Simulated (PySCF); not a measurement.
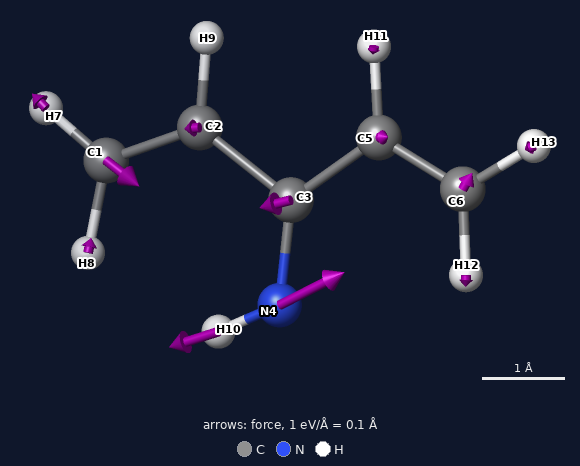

Starting geometry of C₅H₇N with the computed forces as purple arrows. Style: ball-and-stick. Shown at a tilt.

The start comes from MMFF94s. Its atoms were then displaced at random by about 0.03 Å.

These are results of PBE0-D3(BJ)/def2-SVP geometry optimisation, gas phase (PySCF 2.14.0, density-fitted response routines), not measurements. 

### Is this structure relaxed? If not, where do the atoms go?

It isn't relaxed: the largest force vector, on N4, is 9.90 eV/Å. The final displacements have little in common with the starting forces (cosine between the two patterns 0.16). H8 moves most after the best rigid fit: 0.58 Å. Largest moves by element: H 0.58 Å, N 0.27 Å, C 0.18 Å. Some distances before and after: N4–H10 0.906 → 1.024 Å, C1–H8 1.160 → 1.095 Å, C1–H7 1.030 → 1.092 Å, C1–C2 1.395 → 1.336 Å. Bond angles that change, for instance: N4–C3–C5 129.7° → 119.6°, C3–N4–H10 118.7° → 110.4°, C2–C3–N4 117.8° → 125.0°. Among other motions, groups turn about C2–C3 by about 20°. The energy falls by 98.8 kJ/mol in 14 geometry steps. Cost: 69 s on 1 thread of Arm Neoverse V1, on a shared host.
